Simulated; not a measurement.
**C₄H₈O: energy and gradient calculation**

C₄H₈O, computed with B3LYP/6-31G*, RKS.

The geometry comes from this level: PBE0-D4/def2-TZVP. Figures and captions count atoms from 1; the log counts them from 0 in places.

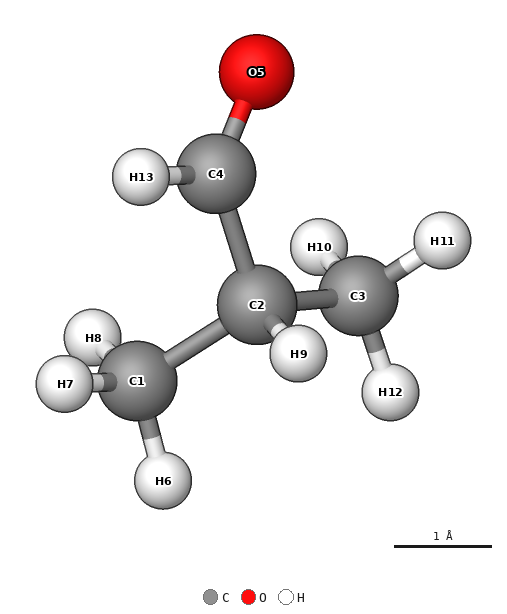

**Figure 1.** The input geometry (ball-and-stick view, seen at a tilt; atoms are numbered from 1 in the order of the input). Bond lengths as drawn: C–C 1.50 to 1.53 Å, C–H 1.09 to 1.11 Å and C–O 1.20 Å.

Results in brief

```csv
quantity,value
outcome,converged
total energy,−232.454489 hartree
basis functions,86
largest force,1.063 eV/Å
SCF solution under orbital rotations,stable
HOMO,−6.79 eV
LUMO,−0.46 eV
dipole moment,2.57 D
hardware,"1 thread of Arm Neoverse V1, 24 GiB of memory available, shared host"
wall time,4.5 s
peak memory,0.16 GiB
```

The input
```yaml
crystal:
  periodic: [false, false, false]
  atoms:
    - symbol: C
      position_ang: [-1.381890, -0.060120, 0.178630]
    - symbol: C
      position_ang: [0.126100, -0.300370, 0.217550]
    - symbol: C
      position_ang: [0.759150, -0.327380, -1.158660]
    - symbol: C
      position_ang: [0.762740, 0.720380, 1.121830]
    - symbol: O
      position_ang: [1.669920, 1.445690, 0.821110]
    - symbol: H
      position_ang: [-1.882400, -0.862960, -0.365580]
    - symbol: H
      position_ang: [-1.810770, -0.017890, 1.183180]
    - symbol: H
      position_ang: [-1.609660, 0.881990, -0.326920]
    - symbol: H
      position_ang: [0.292210, -1.264100, 0.723450]
    - symbol: H
      position_ang: [0.607690, 0.625740, -1.670150]
    - symbol: H
      position_ang: [1.835080, -0.495170, -1.096120]
    - symbol: H
      position_ang: [0.317130, -1.117560, -1.769110]
    - symbol: H
      position_ang: [0.314690, 0.771760, 2.140810]
basis:
  gaussian:
    orbitals: 6-31G_st_-spherical.json
hamiltonian:
  xc: {name: B3LYP}
output:
  forces: true
  orbitals: {seedname: orbitals}
```

Run as:
```bash
dft run in.yaml --threads 1 --pin off --max-ram 3480MiB --events-out events.jsonl --progress --plain --runs-dir runs
```

The program's output
```
Functional definition: B3LYP
  name "B3LYP"
  parameter a0 = 0.2
  parameter ax = 0.72
  parameter ac = 0.81
  exchange = (1 - a0 - ax)*slater_x + ax*b88_x + a0*exact_x
  correlation = (1 - ac)*vwn_rpa_c + ac*lyp_c
961 factors; integrals over basis functions are off by at most 8.7e-4 eV
mean field evaluation 1: about -6317.1032 eV, gradient 6.0e1 eV
mean field evaluation 2: about -6309.2243 eV, gradient 8.7e1 eV
mean field evaluation 4: about -6325.0970 eV, gradient 3.9e0 eV
mean field evaluation 8: about -6325.4084 eV, gradient 3.5e-1 eV
mean field evaluation 16: about -6325.4087 eV, gradient 1.0e-4 eV
mean field -6325.40868540 eV, -232.4544816724 hartree, gradient 2.1e-5 eV, S^2 0.000000; 0 other end points of the search recorded, 0 dependent functions left out
the calculation of the forces begins
reference -6325.40887250 eV, -232.4544885482 hartree; 20, 20 occupied and 66, 66 virtual orbitals, 961 factors
Total energy: -6325.40887250 eV, -232.4544885482 hartree
Atom 0 at    -1.381890    -0.060120     0.178630 Å, force    -0.240396     0.008776    -0.020694 eV/Å
Atom 1 at     0.126100    -0.300370     0.217550 Å, force     0.016014    -0.213843     0.164044 eV/Å
Atom 2 at     0.759150    -0.327380    -1.158660 Å, force     0.111740    -0.001975    -0.218929 eV/Å
Atom 3 at     0.762740     0.720380     1.121830 Å, force    -0.524263    -0.318302     0.392639 eV/Å
Atom 4 at     1.669920     1.445690     0.821110 Å, force     0.806480     0.643099    -0.256003 eV/Å
Atom 5 at    -1.882400    -0.862960    -0.365580 Å, force    -0.080278    -0.082838    -0.060688 eV/Å
Atom 6 at    -1.810770    -0.017890     1.183180 Å, force    -0.066269     0.007074     0.104448 eV/Å
Atom 7 at    -1.609660     0.881990    -0.326920 Å, force    -0.051409     0.099236    -0.048522 eV/Å
Atom 8 at     0.292210    -1.264100     0.723450 Å, force    -0.001260    -0.116024     0.019837 eV/Å
Atom 9 at     0.607690     0.625740    -1.670150 Å, force    -0.007121     0.092984    -0.071323 eV/Å
Atom 10 at     1.835080    -0.495170    -1.096120 Å, force     0.116365    -0.023778    -0.007936 eV/Å
Atom 11 at     0.317130    -1.117560    -1.769110 Å, force    -0.030952    -0.082914    -0.086109 eV/Å
Atom 12 at     0.314690     0.771760     2.140810 Å, force    -0.048650    -0.011494     0.089238 eV/Å
Dipole moment:    -0.397751    -0.358441     0.014317 e Å
```

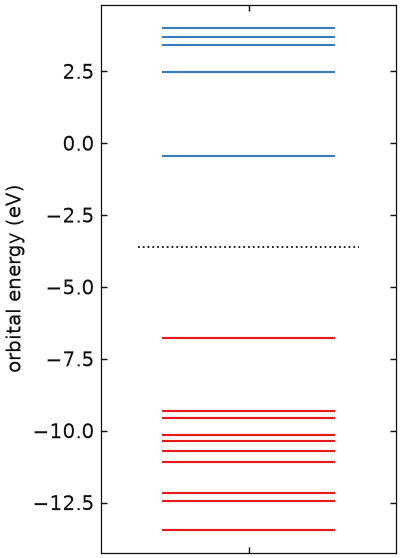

**Figure 2.** Orbital energies near the frontier; the dotted line parts filled from empty levels, and levels within 0.02 eV of each other stand side by side. Highest filled −6.79 eV, lowest empty −0.46 eV, 6.33 eV apart.

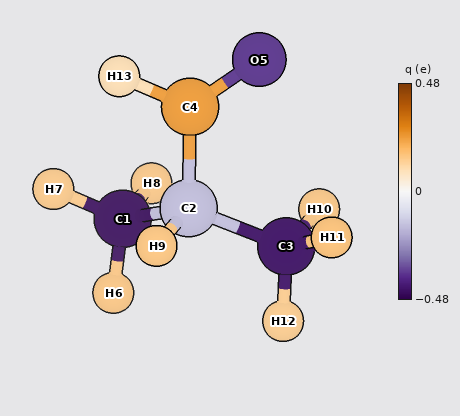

**Figure 3.** Mulliken charges, as the colour of each atom (ball-and-stick view, seen at a tilt; atoms are numbered from 1 in the order of the input). By element: C −0.46 to +0.23, O −0.35 and H +0.09 to +0.16 e.
